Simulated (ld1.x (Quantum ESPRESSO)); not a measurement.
# A PAW potential for S, from input to tests

Aim: build the potential from the settings below, then test how well it stands in for the atom: other configurations, scattering, ghost states and the plane-wave cutoff that it needs.

The numbers are computed with ld1.x (Quantum ESPRESSO) 7.5 (PBE, scalar-relativistic, spin-unpolarised reference atom).

### Step 1. The design

The settings as typed:

* element: sulfur (S, Z = 16)
* type: PAW
* frozen core: [Ne]
* valence charge: 6
* reference configuration: 3s2 3p3 (charge +1)
* partial waves: 3s (bound): rcut 1.05, rcutus 1.20 bohr; 3s channel at -0.95 Ry: rcut 1.05, rcutus 1.20 bohr; 3p (bound): rcut 1.50, rcutus 1.60 bohr; 3p channel at 3.15 Ry: rcut 1.50, rcutus 1.60 bohr; 3d channel at -0.05 Ry: rcut 1.30, rcutus 1.80 bohr; 3d channel at 1.2 Ry: rcut 1.30, rcutus 1.80 bohr
* local potential: all-electron potential smoothed inside 1.00 bohr (lloc = -1)
* core correction: Bessel-smoothed model core, default radius (core density twice the valence density)
* augmentation charge: PSQ, inside the norm-conserving radii

### Step 2. Generation

Contents of S.in:

```
 &input
   title='S', zed=16., rel=1, dft='PBE', iswitch=3,
   config='[Ne] 3s2 3p3 3d-2',
   nld=3, rlderiv=1.95, eminld=-4.0, emaxld=5.0, deld=0.02
 /
 &inputp
   pseudotype=3, lpaw=.true., tm=.true., lloc=-1, rcloc=1.00,
   nlcc=.true., new_core_ps=.true.,
   which_augfun='PSQ', rmatch_augfun_nc=.true.,
   file_pseudopw='S.UPF', file_wfcaegen='ae.wfc', file_wfcncgen='nc.wfc', file_beta='beta', file_chi='chi', file_wfcusgen='us.wfc'
 /
6
3S  1  0   2.00   0.00  1.05  1.20  0.0
3S  1  0   0.00  -0.95  1.05  1.20  0.0
3P  2  1   3.00   0.00  1.50  1.60  0.0
3P  2  1   0.00   3.15  1.50  1.60  0.0
3D  3  2  -2.00  -0.05  1.30  1.80  0.0
3D  3  2  -2.00   1.20  1.30  1.80  0.0
 &test
   configts(1)='3s2 3p3'
 /
```

Command:

```
ld1.x < S.in > S.out
```

What the program wrote to S.out (without the banner and most projector matrices):

```text
     Program LD1 v.7.5
     --------------------------- All-electron run ----------------------------

     S
     scalar relativistic calculation

     atomic number is 16.00
     dft =PBE   lsd =0 sic =0 latt =0  beta=0.20 tr2=1.0E-14
     Exchange-correlation= PBE
                           (   1   4   3   4   0   0   0)
     mesh =1151 r(mesh) =  99.72449 a.u. xmin = -7.00 dx = 0.01250
     1 Ry =  13.60569312 eV, c = 137.03599908

     n l     nl                  e(Ry)          e(Ha)          e(eV)
     1 0     1S 1( 2.00)      -177.7138       -88.8569     -2417.9200
     2 0     2S 1( 2.00)       -16.4232        -8.2116      -223.4495
     2 1     2P 1( 6.00)       -12.3678        -6.1839      -168.2722
     3 0     3S 1( 2.00)        -2.0308        -1.0154       -27.6301
     3 1     3P 1( 3.00)        -1.2345        -0.6172       -16.7959

     final scf error:  3.2E-15 reached in  24 iterations

     Etot =    -797.228269 Ry,    -398.614134 Ha,  -10846.843170 eV

     Ekin =     800.311915 Ry,     400.155958 Ha,   10888.798319 eV
     Encl =   -1888.907121 Ry,    -944.453561 Ha,  -25699.890626 eV
     Eh   =     341.659497 Ry,     170.829749 Ha,    4648.514272 eV
     Exc  =     -50.292560 Ry,     -25.146280 Ha,    -684.265136 eV

     normalization and overlap integrals

     s(1S/1S) =  1.000000  <r> =   0.0969  <r2> =    0.0126  r(max) =   0.0633
     s(2S/2S) =  1.000000  <r> =   0.4788  <r2> =    0.2728  r(max) =   0.3877
     s(2P/2P) =  1.000000  <r> =   0.4423  <r2> =    0.2445  r(max) =   0.3254
     s(3S/3S) =  1.000000  <r> =   1.6367  <r2> =    3.0931  r(max) =   1.3874
     s(3P/3P) =  1.000000  <r> =   1.8954  <r2> =    4.2337  r(max) =   1.5526

     ------------------------ End of All-electron run ------------------------

     --------------------- Generating PAW atomic setup --------------------

      Generating local potential from pseudized AE potential:
      Matching radius rcloc =   1.0000

      Local pseudo, rcloc= 1.002 Estimated cut-off energy=    23.21 Ry

      Computing core charge for nlcc:

       r > 0.88 : true rho core
      Core charge pseudized with two Bessel functions
      Integrated core pseudo-charge :   4.81
      Wfc-us  3S rcutus= 1.194  Estimated cut-off energy=    29.33 Ry
      Wfc-us  3S rcutus= 1.194  Estimated cut-off energy=    30.66 Ry
      Wfc-us  3P rcutus= 1.612  Estimated cut-off energy=    29.00 Ry
      Wfc-us  3P rcutus= 1.612  Estimated cut-off energy=    44.85 Ry
      Wfc-us  3D rcutus= 1.781  Estimated cut-off energy=    34.74 Ry
      Wfc-us  3D rcutus= 1.781  Estimated cut-off energy=    38.20 Ry

     Required augmentation: PSQ   radius:    1.800000

     Q pseudized with Bessel functions
     Expected ecutrho=     274.7568 due to l1=  2   l2=  2

     Estimated PAW energy =  -65.137240 Ryd

     The PAW screened D coefficients
     0.96202     1.06835     0.00000     0.00000     0.00000     0.00000
     1.06835     1.18392     0.00000     0.00000     0.00000     0.00000
     0.00000     0.00000     0.90295     1.03816     0.00000     0.00000
     0.00000     0.00000     1.03816     1.27210     0.00000     0.00000
     0.00000     0.00000     0.00000     0.00000    -0.04349    -0.04187
     0.00000     0.00000     0.00000     0.00000    -0.04187    -0.02385

     The PAW descreened D coefficients (US)
     1.71879     1.79596     0.00000     0.00000     0.00000     0.00000
     1.79596     1.87641     0.00000     0.00000     0.00000     0.00000
     0.00000     0.00000     0.75361     0.48153     0.00000     0.00000
     0.00000     0.00000     0.48153     0.41610     0.00000     0.00000
     0.00000     0.00000     0.00000     0.00000     0.59863     0.19116
     0.00000     0.00000     0.00000     0.00000     0.19116     0.40280

     ------------------- End of pseudopotential generation -------------------

     [... the all-electron block is printed once more ...]


     Computing logarithmic derivative in   1.95655
     Computing logarithmic derivative in   1.95655
     Computing the partial wave expansion
     R is outside the sphere for l=    0 j= 0.00
     R is outside the sphere for l=    0 j= 0.00
     R is outside the sphere for l=    1 j= 0.00
     R is outside the sphere for l=    1 j= 0.00
     R is outside the sphere for l=    2 j= 0.00
     R is outside the sphere for l=    2 j= 0.00

     ---------------------- Testing the pseudopotential ----------------------

     S
     scalar relativistic calculation

     atomic number is 16.00   valence charge is  6.00
     dft = SLA  PW   PBX  PBC   lsd =0 sic =0 latt =0  beta=0.20 tr2=1.0E-14
     mesh =1151 r(mesh) =  99.72449 xmin = -7.00 dx = 0.01250

     n l     nl             e AE (Ry)        e PS (Ry)    De AE-PS (Ry)
     1 0     3S   1( 2.00)       -2.03078       -2.03079        0.00001
     2 1     3P   1( 3.00)       -1.23448       -1.23448        0.00001

     eps = 4.9E-18  iter =  4

     Etot =    -797.228269 Ry,    -398.614134 Ha,  -10846.843170 eV
     Etotps =   -65.137280 Ry,     -32.568640 Ha,    -886.237840 eV

     Ekin =      25.177670 Ry,      12.588835 Ha,     342.559656 eV
     Encl =     -52.649738 Ry,     -26.324869 Ha,    -716.336183 eV
     Ehrt =      12.627343 Ry,       6.313672 Ha,     171.803757 eV
     Ecxc =     -50.292555 Ry,     -25.146278 Ha,    -684.265071 eV
     (Ecc =     -10.580165 Ry,      -5.290082 Ha,    -143.950474 eV)

     ---------------------- End of pseudopotential test ----------------------
```

Wall time 1.6 s (1 thread of Neoverse-V1, shared host). (Generation and the later configuration tests together.)

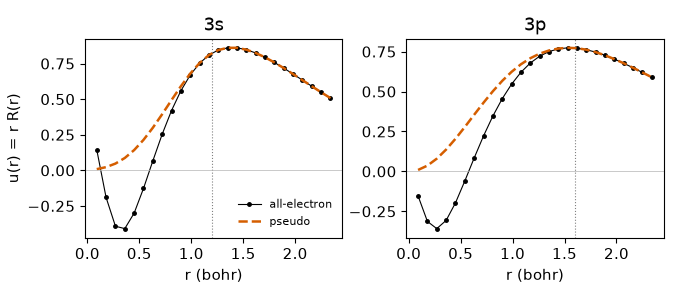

All-electron and pseudo partial waves (3s, 3p), with the matching radii dotted. The curves join 26 sampled radii.

### Step 3. Testing the new file in other configurations

Contents of S.test.in:

```
 &input
   title='S', zed=16., rel=1, dft='PBE', iswitch=2,
   config='[Ne] 3s2 3p3 3d-2'
 /
 &test
   file_pseudo='S.UPF', nconf=8,
   configts(1)='3s2 3p3',
   configts(2)='3s2 3p4',
   configts(3)='3s2 3p2',
   configts(4)='3s2 3p1',
   configts(5)='3s1 3p5',
   configts(6)='3s2 3p3.5',
   configts(7)='3s0 3p6',
   configts(8)='3s1 3p4'
 /
```

Command:

```
ld1.x < S.test.in > S.test.out
```

S.test.out, the pseudopotential blocks:

```text
     ---------------------- Testing the pseudopotential ----------------------

     S
     scalar relativistic calculation

     atomic number is 16.00   valence charge is  6.00
     dft =SLA  PW   PBX  PBC   lsd =0 sic =0 latt =0  beta=0.20 tr2=1.0E-14
     mesh =1151 r(mesh) =  99.72449 xmin = -7.00 dx = 0.01250

     n l     nl             e AE (Ry)        e PS (Ry)    De AE-PS (Ry)
     1 0     3S   1( 2.00)       -2.03078       -2.03079        0.00001
     2 1     3P   1( 3.00)       -1.23448       -1.23448        0.00001

     eps = 4.9E-18  iter =  4

     Etot =    -797.228269 Ry,    -398.614134 Ha,  -10846.843171 eV
     Etotps =   -65.137280 Ry,     -32.568640 Ha,    -886.237840 eV

     Ekin =      25.177670 Ry,      12.588835 Ha,     342.559656 eV
     Encl =     -52.649738 Ry,     -26.324869 Ha,    -716.336183 eV
     Ehrt =      12.627343 Ry,       6.313672 Ha,     171.803757 eV
     Ecxc =     -50.292555 Ry,     -25.146278 Ha,    -684.265071 eV
     (Ecc =     -10.580165 Ry,      -5.290082 Ha,    -143.950474 eV)

     ---------------------- End of pseudopotential test ----------------------

     ---------------------- Testing the pseudopotential ----------------------

     S
     [...]
     n l     nl             e AE (Ry)        e PS (Ry)    De AE-PS (Ry)
     1 0     3S   1( 2.00)       -1.26832       -1.26828       -0.00004
     2 1     3P   1( 4.00)       -0.51514       -0.51513       -0.00000

     eps = 7.6E-15  iter = 17

     Etot =    -798.093271 Ry,    -399.046635 Ha,  -10858.612127 eV
     Etotps =   -66.002326 Ry,     -33.001163 Ha,    -898.007389 eV
     dEtot_ae =      -0.865002 Ry
     dEtot_ps =      -0.865046 Ry,   Delta E=       0.000043 Ry

     [...]
     ---------------------- End of pseudopotential test ----------------------

     ---------------------- Testing the pseudopotential ----------------------

     S
     [...]
     n l     nl             e AE (Ry)        e PS (Ry)    De AE-PS (Ry)
     1 0     3S   1( 2.00)       -2.89551       -2.89608        0.00057
     2 1     3P   1( 2.00)       -2.05644       -2.05695        0.00051

     eps = 7.5E-16  iter =  9

     Etot =    -795.590456 Ry,    -397.795228 Ha,  -10824.559602 eV
     Etotps =   -63.499171 Ry,     -31.749586 Ha,    -863.950240 eV
     dEtot_ae =       1.637812 Ry
     dEtot_ps =       1.638108 Ry,   Delta E=      -0.000296 Ry

     [...]
     ---------------------- End of pseudopotential test ----------------------

     ---------------------- Testing the pseudopotential ----------------------

     S
     [...]
     n l     nl             e AE (Ry)        e PS (Ry)    De AE-PS (Ry)
     1 0     3S   1( 2.00)       -3.83970       -3.84211        0.00241
     2 1     3P   1( 1.00)       -2.96012       -2.96250        0.00238

     eps = 4.4E-15  iter =  7

     Etot =    -793.088429 Ry,    -396.544214 Ha,  -10790.517782 eV
     Etotps =   -60.995713 Ry,     -30.497856 Ha,    -829.888950 eV
     dEtot_ae =       4.139840 Ry
     dEtot_ps =       4.141567 Ry,   Delta E=      -0.001727 Ry

     [...]
     ---------------------- End of pseudopotential test ----------------------

     ---------------------- Testing the pseudopotential ----------------------

     S
     [...]
     n l     nl             e AE (Ry)        e PS (Ry)    De AE-PS (Ry)
     1 0     3S   1( 1.00)       -1.31802       -1.31802        0.00000
     2 1     3P   1( 5.00)       -0.55568       -0.55570        0.00002

     eps = 1.5E-15  iter = 16

     Etot =    -797.335435 Ry,    -398.667718 Ha,  -10848.301246 eV
     Etotps =   -65.244497 Ry,     -32.622249 Ha,    -887.696607 eV
     dEtot_ae =      -0.107167 Ry
     dEtot_ps =      -0.107217 Ry,   Delta E=       0.000051 Ry

     [...]
     ---------------------- End of pseudopotential test ----------------------

     ---------------------- Testing the pseudopotential ----------------------

     S
     [...]
     n l     nl             e AE (Ry)        e PS (Ry)    De AE-PS (Ry)
     1 0     3S   1( 2.00)       -1.63479       -1.63474       -0.00004
     2 1     3P   1( 3.50)       -0.86020       -0.86018       -0.00003

     eps = 7.3E-15  iter =  6

     Etot =    -797.750778 Ry,    -398.875389 Ha,  -10853.952278 eV
     Etotps =   -65.659818 Ry,     -32.829909 Ha,    -893.347328 eV
     dEtot_ae =      -0.522510 Ry
     dEtot_ps =      -0.522538 Ry,   Delta E=       0.000028 Ry

     [...]
     ---------------------- End of pseudopotential test ----------------------

     ---------------------- Testing the pseudopotential ----------------------

     S
     [...]
     n l     nl             e AE (Ry)        e PS (Ry)    De AE-PS (Ry)
     1 0     3S   1( 0.00)       -1.36416       -1.36417        0.00001
     2 1     3P   1( 6.00)       -0.59357       -0.59361        0.00004

     eps = 4.9E-15  iter = 20

     Etot =    -796.568914 Ry,    -398.284457 Ha,  -10837.872201 eV
     Etotps =   -64.477980 Ry,     -32.238990 Ha,    -877.267610 eV
     dEtot_ae =       0.659354 Ry
     dEtot_ps =       0.659300 Ry,   Delta E=       0.000054 Ry

     [...]
     ---------------------- End of pseudopotential test ----------------------

     ---------------------- Testing the pseudopotential ----------------------

     S
     [...]
     n l     nl             e AE (Ry)        e PS (Ry)    De AE-PS (Ry)
     1 0     3S   1( 1.00)       -2.07941       -2.07949        0.00007
     2 1     3P   1( 4.00)       -1.27665       -1.27671        0.00006

     eps = 7.1E-15  iter =  6

     Etot =    -796.428698 Ry,    -398.214349 Ha,  -10835.964466 eV
     Etotps =   -64.337677 Ry,     -32.168839 Ha,    -875.358692 eV
     dEtot_ae =       0.799570 Ry
     dEtot_ps =       0.799603 Ry,   Delta E=      -0.000033 Ry

     [...]
     ---------------------- End of pseudopotential test ----------------------
```

Energies count from the reference configuration 3s2 3p3; the error is all-electron less pseudo.

| valence configuration | charge | ΔE all-electron (eV) | error AE − PS (meV) |
| --- | --- | --- | --- |
| 3s2 3p4 | 0 | -11.769 | +0.6 |
| 3s2 3p2 | +2 | 22.284 | -4.0 |
| 3s2 3p1 | +3 | 56.325 | -23 |
| 3s1 3p5 | 0 | -1.458 | +0.7 |
| 3s2 3p3.5 | +0.5 | -7.109 | +0.4 |
| 3s0 3p6 | 0 | 8.971 | +0.7 |
| 3s1 3p4 | +1 | 10.879 | -0.4 |

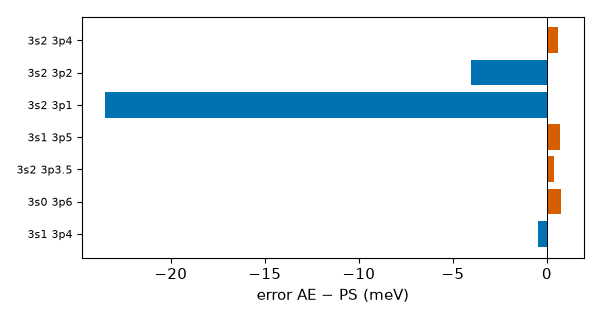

Error of the potential in each test configuration.

### Step 4. Scattering by logarithmic derivatives

Taken from the files of the generation run. The phase is arctan(r·u′/u) with u = r·R, unwrapped, with energies in Ry. A pole is an energy at which the radial function vanishes at the test radius. The pseudo phase is shifted by a multiple of π to meet the all-electron one at the reference energy. Levels narrower than the energy grid can be missing from the poles. The last column is the largest difference on the grid between −1 and +1 Ry.

| channel | radius (bohr) | reference (Ry) | poles AE | poles PS | window around the reference with phases within 0.05 rad (Ry) | largest difference near zero (rad) |
| --- | --- | --- | --- | --- | --- | --- |
| s | 1.96 | -2.03 | -0.18 | -0.18 | the whole range | 0.000 |
| p | 1.96 | -1.23 | 1.00 | 1.00 | the whole range | 0.000 |
| d | 1.96 | -0.05 | 2.27 | 2.26 | below 4.0 | 0.000 |

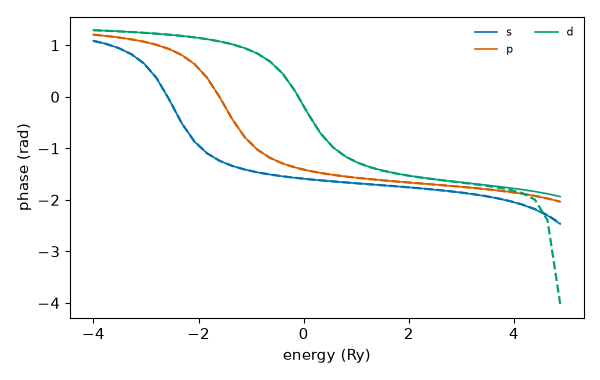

All-electron (solid) and pseudo (dashed) phases against energy.

### Step 5. Plane-wave convergence, by spherical Bessel functions

This step uses the generator's waves and projectors in a separate script. Basis: spherical Bessel functions vanishing at 20 bohr, q² up to the cutoff; potential fixed at the reference.

All-electron valence levels (Ry): 3s -2.0308, 3p -1.2345. The lowest levels of each channel (Ry) by cutoff; the last column sums, over occupied levels, occupation times the distance from the level at 400 Ry. A positive value at high cutoff is not a bound level.

| cutoff (Ry) | s #1 | s #2 | p #1 | d #1 | f #1 | Σ f·Δε (mRy) |
| --- | --- | --- | --- | --- | --- | --- |
| 8 | -2.1087 | -0.4213 | -1.1831 | -0.2203 | -0.0472 | 309.8 |
| 15 | -2.1130 | -0.4497 | -1.2300 | -0.2219 | -0.0472 | 177.8 |
| 21 | -3.2418 | -1.9881 | -1.2333 | -0.2777 | -0.0472 | 89.1 |
| 30 | -6.3059 | -2.0297 | -1.2344 | -0.2934 | -0.0472 | 2.7 |
| 35 | -7.4036 | -2.0301 | -1.2345 | -0.2935 | -0.0472 | 1.5 |
| 45 | -8.3624 | -2.0303 | -1.2345 | -0.2936 | -0.0472 | 1.1 |
| 50 | -8.6257 | -2.0305 | -1.2345 | -0.2936 | -0.0472 | 0.7 |
| 60 | -8.7903 | -2.0307 | -1.2345 | -0.2936 | -0.0472 | 0.3 |
| 400 | -8.8778 | -2.0308 | -1.2345 | -0.2937 | -0.0472 | 0.0 |

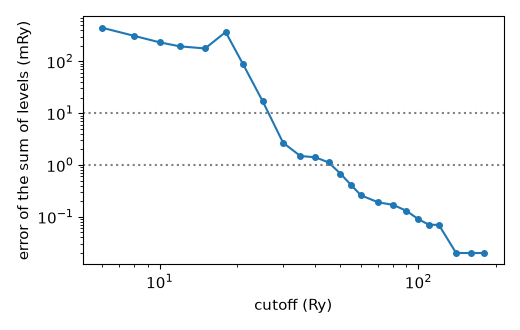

Occupation-weighted error of the valence levels against the cutoff; the dotted lines mark 10 and 1 mRy.

The sum stays within 10 mRy from 30 Ry and within 1 mRy from 50 Ry. The sum leaves out empty levels, which can need more. Ghost test: ghost state, bound below the all-electron valence or empty levels of the same l: s at -120.8 eV.

### Step 6. Summary of results

| quantity | value |
| --- | --- |
| cutoffs for 10 and 1 mRy, occupied levels | 30 Ry and 50 Ry |
| bound ghosts | s at -120.79 eV |
| largest test error (AE − PS) | -23 meV, for 3s2 3p1 |
| largest phase difference near zero energy, channels read | 0.000 rad |
| lowest eigenvalue of the overlap (Bessel basis) | 0.597 (s) |
| density cutoff estimated by the generator | 275 Ry |

It has a bound ghost (s), a state that the atom doesn't have, and that rules the file out. By total energies transferability is good: the largest error is 23 meV on 56.3 eV, for 3s2 3p1. Atomic tests can pass in spite of a ghost, since they solve only for the levels asked. By its cutoff, 30 Ry for the looser tolerance, it is soft on the atom at that tolerance. The slowest occupied level is 3s: taken alone it needs 35 Ry to come within 1 mRy, against 25 Ry for 3p. Near zero energy the phases of the channels with partial waves agree within 0.001 rad. These are tests on the free atom; a crystal test is still owed.
